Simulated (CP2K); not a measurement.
# CH4OZn (SMILES [CH3][Zn][OH]) at PM6

What is the vertical ionisation energy of CH4OZn at PM6? 

The calculation is run with CP2K 2026.2.

4 further runs of the same task are left out: 3 that didn't finish, 1 set aside as unsound or not needed. Runs told in other sessions of the task aren't counted.

**1. The system as given**

CH4OZn has 7 atoms, charge 0, and is taken as a singlet. SMILES: `[CH3][Zn][OH]`. The coordinates come from a PBE0-D4/def2-TZVP relaxation.

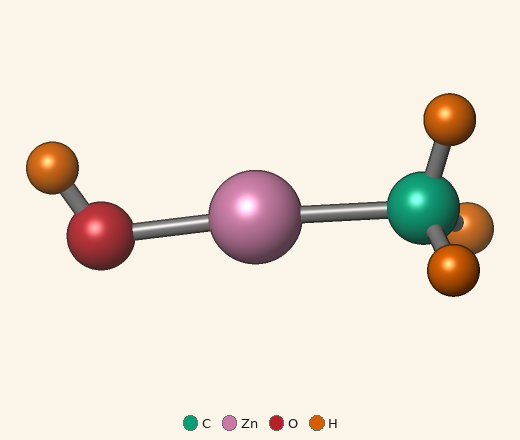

The structure, seen from a chosen angle (carbon teal, zinc pink, oxygen red, hydrogen orange).

**2. The energy at PM6**

gas.inp reads:

```
&FORCE_EVAL
 METHOD QUICKSTEP
 &DFT
  &QS
   METHOD PM6
   EPS_DEFAULT 1.0E-10
   &SE
    &COULOMB
     CUTOFF [angstrom] 50
     RC_RANGE [angstrom] 0
    &END COULOMB
    &EXCHANGE
     CUTOFF [angstrom] 50
     RC_RANGE [angstrom] 0
    &END EXCHANGE
   &END SE
  &END QS
  &POISSON
   PERIODIC NONE
   POISSON_SOLVER ANALYTIC
  &END POISSON
  &SCF
   SCF_GUESS ATOMIC
   EPS_SCF 1.0E-07
   MAX_SCF 100
   &DIAGONALIZATION
    ALGORITHM STANDARD
   &END DIAGONALIZATION
   &MIXING
    METHOD DIRECT_P_MIXING
    ALPHA 0.4
   &END MIXING
  &END SCF
  &PRINT
   &MOMENTS
    PERIODIC F
    REFERENCE COM
    MAX_MOMENT 1
   &END MOMENTS
   &MO ON
    ENERGIES T
    OCCUPATION_NUMBERS T
    NDIGITS 6
    &EACH
     QS_SCF 0
    &END EACH
    ADD_LAST NUMERIC
   &END MO
   &HIRSHFELD OFF
   &END HIRSHFELD
  &END PRINT
 &END DFT
 &SUBSYS
  &CELL
   ABC 14.1 13 12.2
   PERIODIC NONE
  &END CELL
  &COORD
   C     -0.984000     0.656300    -0.330100
   Zn     0.573500    -0.400800     0.047300
   O      2.028700    -1.399800     0.276400
   H     -1.755800     0.047700    -0.805700
   H     -0.734800     1.481900    -0.999900
   H     -1.397000     1.075000     0.590000
   H      2.330400    -1.528500     1.176300
  &END COORD
  &TOPOLOGY
   &CENTER_COORDINATES
   &END CENTER_COORDINATES
  &END TOPOLOGY
 &END SUBSYS
&END FORCE_EVAL

&GLOBAL
 PROJECT gas
 RUN_TYPE ENERGY
 PRINT_LEVEL MEDIUM
&END GLOBAL
```

Run with:

```console
$ OMP_NUM_THREADS=1 cp2k.psmp -i gas.inp -o gas.out
```

Output:

```text
CP2K| version string:                                       CP2K version 2026.2
[...]
 GLOBAL| Method name                                                        CP2K
[...]
 GLOBAL| Run type                                                         ENERGY
[...]
                             - Atoms:                                          7
[...]
                             - Spherical basis functions:                     16
[...]
 Number of electrons:                                                         16
[...]
     1 P_Mix/Diag. 0.40E+00    0.0     0.94409508       -14.0004665668 -1.40E+01
[...]
    19 DIIS/Diag.  0.53E-07    0.0     0.00000008       -18.2575841433  3.55E-14
  *** SCF run converged in    19 steps ***
  Core-core repulsion energy [eV]:                            561.74232299570338
  Core Hamiltonian energy [eV]:                              -824.10803840966605
  Two-electron integral energy [eV]:                         -468.89683000504823
  Electronic energy [eV]:                                   -1058.55645341219019
  Total energy [eV]:                                         -496.81413041648682
  Atomic reference energy [eV]:                               495.07322820844388
  Heat of formation [kcal/mol]:                               -40.14616182000525
[...]
 SE_DIPOLE| Moment [Debye]          2.06930827      -1.56015653      -1.18268066
 SE_DIPOLE| Derivative [a.u.]       0.00000000       0.00000000       0.00000000
 ENERGY| Total FORCE_EVAL ( QS ) energy [hartree]            -18.257584143291730
[...]
```

Wall time 0.26 s (1 thread of Arm Neoverse V1, shared host).

**3. The doublet cation, same level**

gas.inp reads:

```
&global
 project_name gas
 run_type ENERGY
 print_level MEDIUM
&end global

&force_eval
 method Quickstep
 &dft
  charge 1
  multiplicity 2
  uks T
  &qs
   method PM6
   eps_default 1.0E-10
   &se
    &coulomb
     cutoff [angstrom] 50
     rc_range [angstrom] 0
    &end coulomb
    &exchange
     cutoff [angstrom] 50
     rc_range [angstrom] 0
    &end exchange
   &end se
  &end qs
  &poisson
   periodic NONE
   poisson_solver ANALYTIC
  &end poisson
  # self-consistent field
  &scf
   scf_guess ATOMIC
   eps_scf 1.0E-07
   max_scf 40
   &ot ON
    minimizer CG
    preconditioner FULL_SINGLE_INVERSE
   &end ot
   &outer_scf
    eps_scf 1.0E-07
    max_scf 10
   &end outer_scf
  &end scf
  &print
   &moments
    periodic F
    reference COM
    max_moment 1
   &end moments
   &mo_cubes
    nlumo 3
    nhomo -1
    write_cube F
   &end mo_cubes
   &hirshfeld OFF
   &end hirshfeld
  &end print
 &end dft
 # atoms, cell and kinds
 &subsys
  &cell
   abc [angstrom] 14.1 13 12.2
   periodic NONE
  &end cell
  &coord
   C     -0.984000     0.656300    -0.330100
   Zn     0.573500    -0.400800     0.047300
   O      2.028700    -1.399800     0.276400
   H     -1.755800     0.047700    -0.805700
   H     -0.734800     1.481900    -0.999900
   H     -1.397000     1.075000     0.590000
   H      2.330400    -1.528500     1.176300
  &end coord
  &topology
   &center_coordinates
   &end center_coordinates
  &end topology
 &end subsys
&end force_eval
```

Run with:

```console
$ OMP_NUM_THREADS=1 cp2k.psmp gas.inp > gas.out
```

Output:

```text
CP2K| version string:                                       CP2K version 2026.2
[...]
 GLOBAL| Method name                                                        CP2K
[...]
 GLOBAL| Run type                                                         ENERGY
[...]
                             - Atoms:                                          7
[...]
                             - Spherical basis functions:                     16
[...]
 Number of electrons:                                                          8
[...]
     1 OT CG       0.80E-01    0.0     0.17929875       -14.4658508756 -1.45E+01
[...]
    19 OT CG       0.53E+00    0.0     0.00000006       -17.8742661609 -1.04E-12
  *** SCF run converged in    19 steps ***
  Core-core repulsion energy [eV]:                            561.74232299570338
  Core Hamiltonian energy [eV]:                              -765.46083632748832
  Two-electron integral energy [eV]:                         -565.33000865199199
  Electronic energy [eV]:                                   -1048.12584065348437
  Total energy [eV]:                                         -486.38351765778094
  Atomic reference energy [eV]:                               495.07322820844388
  Heat of formation [kcal/mol]:                               200.38950167574316
[...]
 SE_DIPOLE| Moment [Debye]         -2.44378703       1.53907238      -1.88793810
 SE_DIPOLE| Derivative [a.u.]       0.00000000       0.00000000       0.00000000
 *** WARNING in qs_scf_post_se.F:140 :: Printing of MO cube files not ***
 *** implemented for Semi-Empirical method.                           ***
 ENERGY| Total FORCE_EVAL ( QS ) energy [hartree]            -17.874266160873400
[...]
```

Run time: 1.4 s. Hardware: 1 thread of Arm Neoverse V1, shared host.

**4. What came out**

Level: PM6.

```
                                          quantity           value
                      singlet CH4OZn: total energy    -18.25758 Eh
                     singlet CH4OZn: dipole moment          2.85 D
                       singlet CH4OZn: HOMO energy       -11.24 eV
                 singlet CH4OZn: heat of formation  -40.1 kcal/mol
                      doublet cation: total energy    -17.87427 Eh
                 doublet cation: heat of formation  200.4 kcal/mol
vertical ionisation energy (to the doublet cation)       10.431 eV
```

Removing an electron at fixed nuclei costs 10.43 eV (241 kcal/mol).
